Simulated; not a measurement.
# Gap series from V(110) / 4.0 Å vacuum / V(110), part 2 of 2

The current across several gaps between the same faces, first V(110) / 4.0 Å vacuum / V(110).

unnamed code; plane-wave DFT, PBE, PAW files; density and current solved under bias between two reservoirs (Landauer), atoms on ideal sites; PAW set soft_1.

So far. Step 2 (The sweep at 4.0 Å): I/V at 0.4 V is 0.2646 G0 per cell. The conductance at 0 V is 1.5 times that: the 0 V transmission averaged over ±0.2 eV is 0.38; the step from there to 0.26 is the change of the transmission under bias.

## 3. The sweep at 5.5 Å, gap 5.5 A, plane to plane

The electrodes are moved to 5.5 Å; the physical settings stay.

The cell differs from the one that the last finished run ended in (c 65.074 → 66.574 Å).

The input, input.yaml:

```yaml
crystal:
  lattice:
    - [1.513, -2.1397051199, 0.0]
    - [1.513, 2.1397051199, 0.0]
    - [0.0, 0.0, 66.5735126372]
  atoms:
    - { symbol: V, position: [0.0, 0.0, 0.1051469229] }
    - { symbol: V, position: [0.5, 0.5, 0.1372874099] }
    - { symbol: V, position: [0.0, 0.0, 0.169427897] }
    - { symbol: V, position: [0.5, 0.5, 0.201568384] }
    - { symbol: V, position: [0.0, 0.0, 0.233708871] }
    - { symbol: V, position: [0.5, 0.5, 0.2658493581] }
    - { symbol: V, position: [0.0, 0.0, 0.2979898451] }
    - { symbol: V, position: [0.5, 0.5, 0.3301303321] }
    - { symbol: V, position: [0.0, 0.0, 0.3622708192] }
    - { symbol: V, position: [0.5, 0.5, 0.3944113062] }
    - { symbol: V, position: [0.0, 0.0, 0.4265517933] }
    - { symbol: V, position: [0.5, 0.5, 0.4586922803] }
    - { symbol: V, position: [0.5, 0.5, 0.5413077197] }
    - { symbol: V, position: [0.0, 0.0, 0.5734482067] }
    - { symbol: V, position: [0.5, 0.5, 0.6055886938] }
    - { symbol: V, position: [0.0, 0.0, 0.6377291808] }
    - { symbol: V, position: [0.5, 0.5, 0.6698696679] }
    - { symbol: V, position: [0.0, 0.0, 0.7020101549] }
    - { symbol: V, position: [0.5, 0.5, 0.7341506419] }
    - { symbol: V, position: [0.0, 0.0, 0.766291129] }
    - { symbol: V, position: [0.5, 0.5, 0.798431616] }
    - { symbol: V, position: [0.0, 0.0, 0.830572103] }
    - { symbol: V, position: [0.5, 0.5, 0.8627125901] }
    - { symbol: V, position: [0.0, 0.0, 0.8948530771] }
kpoints:
  mp_grid: { grid: [8, 8, 1] }
hamiltonian:
  xc: pbe
  pseudopotentials: { kind: paw, paw: { folder: soft_1 } }
scf:
  occupations: { method: fermi_dirac, width: 0.1 }
  max_iter: 80
output:
  current_voltage:
    leads: [[5, 7], [17, 19]]
    bias: [0.4, 0.8]
    kmesh: [22, 22]
    de: 0.036
    electrode_ends: [11, 12]
  write_potential: true
  write_density: true
  volumetric_format: npy
```

Started as:

```bash
$ dft run input.yaml --threads 4 --pin off --max-ram 15360MiB --backend cpu --events-out ev --progress --plain --runs-dir out
```

Numbers of over 12 decimals in the logs are rounded to 6 here.

Log:

```text
[...]
Crystal: 24 atoms, lattice volume = 431.047 Å³
Basis set: ecut = 420 eV, 8437 PW (Γ)
Bands: 188, of which v1, the nominal top of the filled ones, is band 156 counted from 1 (155 counted from 0)
Symmetry: 8 space group operations
[...]
k-points: 21 of 64
[...]
SCF iter   1: F=—  HF=-69910.910835 eV  |F-HF|=—  |Δ(HF+E_count)|=         —  Δρ=1.04e-1  dr2=1.16e3  ethr=3.10e-3  ⟨swp⟩=8.6  Hψ=16706  notcnv=0
[...]
SCF iter  18: F=-69894.499576 eV  HF=-69894.499576 eV  |F-HF|=8.25e-9  |Δ(HF+E_count)|=   4.80e-7  Δρ=1.82e-6  dr2=3.65e-8  ethr=3.21e-11  ⟨swp⟩=23.7  Hψ=19497  notcnv=0
SCF 1 converged in 18 iterations: F = -69894.499576 eV  dr2 = 3.65e-8
[...]
bias +0 V, iteration  1: dr2 1.63e-1 eV, mean Fermi level 11.4319 eV
bias +0 V, iteration  2: dr2 7.86e-4 eV, mean Fermi level 11.4331 eV
bias +0 V, iteration  3: dr2 5.02e-4 eV, mean Fermi level 11.4315 eV
bias +0 V, iteration  4: dr2 2.83e-5 eV, mean Fermi level 11.4324 eV
bias +0 V, iteration  5: dr2 1.33e-5 eV, mean Fermi level 11.4326 eV
bias +0 V, iteration  6: dr2 3.32e-6 eV, mean Fermi level 11.4327 eV
bias +0 V, iteration  7: dr2 1.17e-7 eV, mean Fermi level 11.4327 eV
bias +0 V, iteration  8: dr2 3.47e-8 eV, mean Fermi level 11.4328 eV
bias +0.4 V, iteration  1: dr2 1.59e3 eV, mean Fermi level 11.4531 eV
bias +0.4 V, iteration  2: dr2 2.25e2 eV, mean Fermi level 11.4363 eV
bias +0.4 V, iteration  3: dr2 4.04e0 eV, mean Fermi level 11.4355 eV
bias +0.4 V, iteration  4: dr2 2.21e-2 eV, mean Fermi level 11.4339 eV
bias +0.4 V, iteration  5: dr2 3.86e-3 eV, mean Fermi level 11.4341 eV
bias +0.4 V, iteration  6: dr2 2.67e-4 eV, mean Fermi level 11.4339 eV
bias +0.4 V, iteration  7: dr2 4.38e-4 eV, mean Fermi level 11.4338 eV
bias +0.4 V, iteration  8: dr2 6.64e-6 eV, mean Fermi level 11.4338 eV
bias +0.4 V, iteration  9: dr2 1.69e-6 eV, mean Fermi level 11.4338 eV
bias +0.4 V, iteration 10: dr2 7.44e-8 eV, mean Fermi level 11.4337 eV
bias +0.8 V, iteration  1: dr2 5.91e-1 eV, mean Fermi level 11.4340 eV
bias +0.8 V, iteration  2: dr2 4.27e-2 eV, mean Fermi level 11.4359 eV
bias +0.8 V, iteration  3: dr2 2.56e-3 eV, mean Fermi level 11.4358 eV
bias +0.8 V, iteration  4: dr2 4.23e-4 eV, mean Fermi level 11.4359 eV
bias +0.8 V, iteration  5: dr2 9.11e-4 eV, mean Fermi level 11.4358 eV
bias +0.8 V, iteration  6: dr2 1.22e-4 eV, mean Fermi level 11.4359 eV
bias +0.8 V, iteration  7: dr2 2.46e-6 eV, mean Fermi level 11.4359 eV
bias +0.8 V, iteration  8: dr2 3.17e-7 eV, mean Fermi level 11.4359 eV
bias +0.8 V, iteration  9: dr2 6.27e-7 eV, mean Fermi level 11.4359 eV
bias +0.8 V, iteration 10: dr2 1.17e-8 eV, mean Fermi level 11.4359 eV
transmission: 454 of 4522 steps passed
transmission: 912 of 4522 steps passed
[...]
transmission: 4522 of 4522 steps passed
[...]
SCF converged after 18 iterations
Free energy (F): -69894.499576 eV
[...]
Internal energy: -69893.115477 eV  (E = F + TS)
E sigma→0 (E₀):  -69893.807527 eV
Entropy (-TS):   -1.384099 eV (-57.671 meV/atom)
Fermi energy:    11.428936 eV
[...]
--- Band table (eV; the first three rows and the last of 21) ---
  k-point 0: bands = [... 152 lower, 11.7103, 11.7103, 11.7204, 11.7209, 11.7233, 11.7834, 11.7843, 11.7916, ... 28 higher]
  k-point 1: bands = [... 152 lower, 11.4694, 11.4734, 11.5151, 11.5613, 11.5613, 11.6068, 11.6100, 11.6194, ... 28 higher]
  k-point 2: bands = [... 152 lower, 11.0649, 11.0958, 11.1078, 11.1079, 11.1686, 11.1770, 11.2219, 11.2231, ... 28 higher]
  k-point 20: bands = [... 152 lower, 12.3731, 12.3780, 12.4308, 12.4313, 12.8581, 12.8661, 12.8819, 12.8858, ... 28 higher]
--- Current–voltage curve ---
[...]
electrodes : end at 30.54 and 36.04 Å
  density    : 389 bands, filled at a thermal energy of 1.000e-1 eV; current at 300 K
[...]
At 0 V the conductance is 1.2825e-5 S, 1.9808e14 S/m².
```

It took 22 min on 4 threads of Arm Neoverse V2, shared host; peak memory 6.4 GiB; 84 min of CPU time.

This step gave:

```yaml
free_energy: -69894.4996 eV
energy_at_zero_smearing: -69893.8075 eV
fermi_energy: 11.43 eV
conductance_at_0_v: 1.98e14 S/m²
conductance_at_0_v_per_cell: 0.1655 G₀
current_at_0p4_v: 2.57e-6 A
voltage_drop_at_0p4_v: 0.3770 V
current_at_0p8_v: 2.30e-6 A
voltage_drop_at_0p8_v: 0.7758 V
i_v_at_the_lowest_positive_bias_per_cell: 0.08288 G₀
```

Cell area 6.475 Å². Table of current through one cell, I by bias:

| bias (V) | current through one cell, I (μA) |
| --- | --- |
| 0.000 | 0 |
| 0.400 | 2.57 |
| 0.800 | 2.30 |

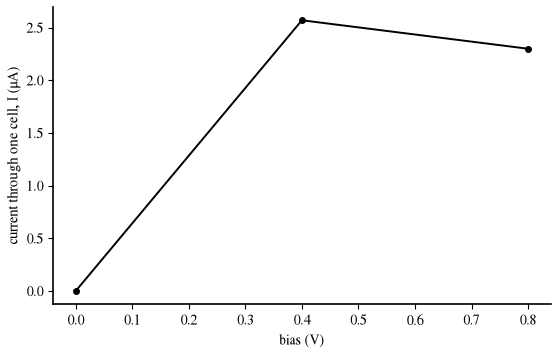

Current through one cell, I, plotted against bias.

Curves for up to five of the biases; the window between the two Fermi levels is ±V/2. Transmission per spin, zone mean against energy, zero at the mean Fermi level; read off at these points:

| energy (eV) | 0 V | 0.4 V | 0.8 V |
| --- | --- | --- | --- |
| -0.684 | - | - | 0.0441 |
| -0.576 | - | - | 0.0441 |
| -0.468 | - | 0.102 | 0.0566 |
| -0.360 | - | 0.109 | 0.0485 |
| -0.252 | 0.198 | 0.0933 | 0.0487 |
| -0.144 | 0.180 | 0.0856 | 0.0375 |
| -0.036 | 0.171 | 0.0840 | 0.0336 |
| 0.000 | 0.164 | 0.0875 | 0.0318 |
| 0.036 | 0.167 | 0.0888 | 0.0300 |
| 0.144 | 0.130 | 0.0740 | 0.0209 |
| 0.252 | 0.118 | 0.0497 | 0.0354 |
| 0.360 | - | 0.0455 | 0.0399 |
| 0.468 | - | 0.0448 | 0.0574 |
| 0.576 | - | - | 0.0578 |
| 0.684 | - | - | 0.0510 |

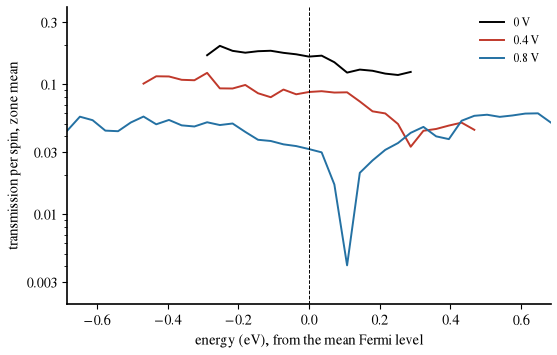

Transmission per spin, zone mean against energy.

Table of open channels of the leads at 0 V, zone mean by energy, zero at the Fermi level:

| energy (eV) | channels left | channels right |
| --- | --- | --- |
| -0.288 | 1.77 | 1.77 |
| -0.252 | 1.99 | 1.99 |
| -0.216 | 1.95 | 1.95 |
| -0.180 | 1.98 | 1.98 |
| -0.144 | 1.91 | 1.91 |
| -0.108 | 1.85 | 1.85 |
| -0.072 | 1.77 | 1.77 |
| -0.036 | 1.69 | 1.69 |
| 0.000 | 1.69 | 1.69 |
| 0.036 | 1.64 | 1.64 |
| 0.072 | 1.58 | 1.58 |
| 0.108 | 1.44 | 1.44 |
| 0.144 | 1.39 | 1.39 |
| 0.180 | 1.37 | 1.37 |
| 0.216 | 1.27 | 1.27 |
| 0.252 | 1.20 | 1.20 |
| 0.288 | 1.17 | 1.17 |

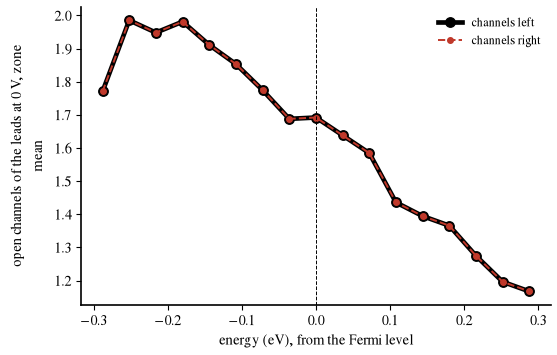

Open channels of the leads at 0 V, zone mean against energy.

The Hartree potential energy less that at 0 V, planar mean (0.4 V) oscillates, so the rows of the table below give means over windows of 5 Å about each position, cut where the curve ends. Its maxima inside the range that stand out by 2 % of the span (Å: eV): 5.9: 0.205, 19.7: 0.196, 21.9: 0.194, 24.0: 0.196, 28.2: 0.190, 30.8: 0.199, 36.9: -0.166, 39.6: -0.181, 41.4: -0.183, 43.6: -0.182, 45.5: -0.184. Its minima: 18.8: 0.187, 21.1: 0.184, 23.1: 0.180, 27.3: 0.172, 29.5: 0.167, 36.0: -0.194, 38.4: -0.190, 40.5: -0.191, 42.4: -0.193, 44.6: -0.195, 60.6: -0.203.

Table of Hartree potential energy less that at 0 V, planar mean by z; means over each step:

| z (Å) | 0.4 V (eV) | 0.8 V (eV) |
| --- | --- | --- |
| 0 | 0.0509 | 0.104 |
| 5 | 0.176 | 0.354 |
| 10 | 0.201 | 0.403 |
| 15 | 0.198 | 0.400 |
| 20 | 0.191 | 0.392 |
| 25 | 0.187 | 0.384 |
| 30 | 0.166 | 0.334 |
| 35 | -0.112 | -0.239 |
| 40 | -0.186 | -0.378 |
| 45 | -0.189 | -0.388 |
| 50 | -0.194 | -0.394 |
| 55 | -0.199 | -0.397 |
| 60 | -0.196 | -0.390 |
| 65 | -0.0860 | -0.170 |

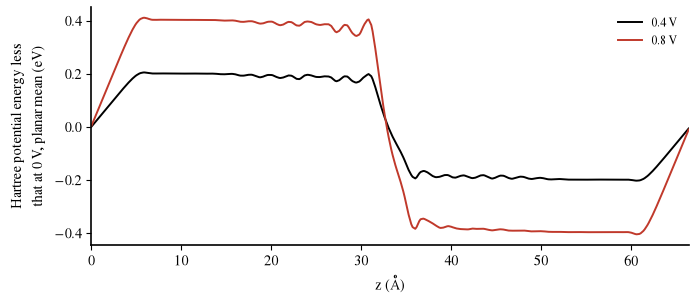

Hartree potential energy less that at 0 V, planar mean, plotted against z.

I/V at 0.4 V is 0.08288 G0 per cell, against 0.2646 at 4 Å. The conductance at 0 V is 2.0 times that: the 0 V transmission averaged over ±0.2 eV is 0.16; the step from there to 0.083 is the change of the transmission under bias.

By hand for the two widest gaps: β = ln(0.265/0.0829) / (5.5 − 4) Å = 0.774 Å⁻¹, and ħ²β²/8m = 0.9525 eV Å² × β² = 0.570 eV.

## 4. Differences of the sweep at 4.0 Å

This step: plane-wave DFT, PBE, PAW files; density and current solved under bias between two reservoirs (Landauer), differences of the sweep; PAW set soft_1.

Table of dI/dV by differences by bias:

| bias (V) | dI/dV by differences (G0 a cell) |
| --- | --- |
| 0.200 | 0.265 |
| 0.600 | 0.0147 |

## 5. Differences of the sweep at 5.5 Å

The dI/dV by differences by bias:

| bias (V) | dI/dV by differences (G0 a cell) |
| --- | --- |
| 0.200 | 0.0829 |
| 0.600 | -0.00872 |

## 6. The decay with the gap

This step: plane-wave DFT, PBE, PAW files; density and current solved under bias between two reservoirs (Landauer), atoms on ideal sites; fit of ln against the gap; PAW set soft_1.

Table of conductance at 0 V by gap:

| gap (Å) | conductance at 0 V (S/m²) |
| --- | --- |
| 4.000 | 4.8e14 |
| 5.500 | 2.0e14 |

Current at 0.8 V against gap:

| gap (Å) | current at 0.8 V (μA) |
| --- | --- |
| 4.000 | 8.66 |
| 5.500 | 2.30 |

## 7. Outcome

* I/V at 0.4 V, gap 4 Å: 0.2646 G0 per cell
* I/V at 0.4 V, gap 5.5 Å: 0.08288 G0 per cell
* decay constant β between the two widest gaps: 0.774 Å⁻¹
* apparent barrier ħ²β²/8m from the widest gaps: 0.570 eV

What this shows: Between the two widest gaps the current (at 0.4 V) falls by a factor of 2.2 per ångström (β = 0.77 Å⁻¹), an apparent barrier of 0.57 eV. The gaps are counted from plane to plane of nuclei. That is far under a work function; overlap of the surface potentials can't be assumed to explain it, and resonant states of the two faces may carry the current. The conductance at 0 V is 1.5 times I/V at 4 Å and 2.0 times I/V at 5.5 Å. At 5.5 Å the 0 V transmission averaged over ±0.2 eV is 0.16; the step from there to 0.083 is the change of the transmission under bias. The decay is taken from the current. At 0.8 V the share of the bias that falls between the cuts in the two leads rises from 90 % at 4 Å to 97.0 % at 5.5 Å. On every other k-point the current at 4 Å differs by up to 6.7 % (at 0.4 V), a sign, though no proof, that the mesh serves.

[Logs are printed without paths, hosts, clocks, repeated set-up lines and the standing remarks that a program may print on its own settings, such as how far it seeks lower states.]

[Hosts, paths, dates, database ids (printed as entryN), source tags and the programs' standing remarks are cut or masked in the printed files.]
